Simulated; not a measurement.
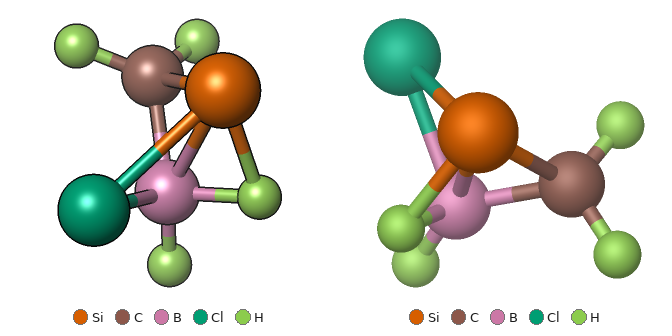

Both panels show the same species.

The computed structure is the end point of a PBE0-D4/def2-TZVP optimisation. No frequency run is at hand to confirm it as a minimum.

Question: What is the molecular formula?

Answer: CH4BClSi, 8 atoms: 1 carbon, 4 hydrogen, 1 boron, 1 chlorine and 1 silicon.

Question: How many atoms are distinct by symmetry?

Answer: 8: 1 Si, 1 C, 1 B, 1 Cl, 1 H, 1 H, 1 H, 1 H.

Question: Give the symmetry (Schoenflies symbol).

Answer: C1.

Question: Count the bonded pairs by element.

Answer: 2 B–H, 2 C–H, 1 C–Si, 1 C–B, 1 Cl–Si, 1 B–Cl, 1 B–Si, 1 Si–H. Sticks follow a distance rule.

A run of the PBE0-D4/def2-TZVP calculation behind this (8 atoms in its input) took 31 s (wall time) on 2 threads of Intel Xeon Platinum 8259CL. The host was shared, and the program was a development build.
